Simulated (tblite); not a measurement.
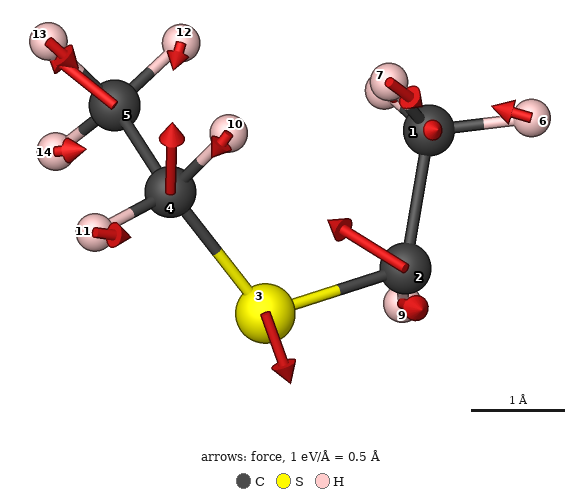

Starting geometry of C₄H₉S (multiplicity 2) with the computed forces as red arrows. Style: ball-and-stick. Shown from a free direction.

Level of theory: GFN2-xTB geometry optimisation, gas phase (tblite 0.8.0). 

> Is this structure relaxed? If not, where do the atoms go?

It isn't relaxed: the largest force vector, on a C atom, is 2.34 eV/Å. The final displacements follow the starting forces only in part (cosine between the two patterns 0.34). The energy falls by 0.707 eV in 85 geometry steps. An H atom moves most after the best rigid fit: 0.68 Å. By element the largest moves are H 0.68 Å, C 0.66 Å, S 0.06 Å. Among the contacts that change: C–S 1.768 → 1.709 Å, C–H 1.134 → 1.077 Å, C–S 1.786 → 1.840 Å, C–H 1.122 → 1.089 Å. Among the angles between lasting bonds that change: C–S–C 116.6° → 103.7°, C–C–S 114.8° → 124.8°, C–C–H 108.8° → 118.2°.

The GFN2-xTB geometry optimisation behind this (14 atoms in its input) needed 0.32 s of wall time on one thread of Arm Neoverse V2, with a peak memory of 0.18 GiB. The host was shared, so the time is rough.
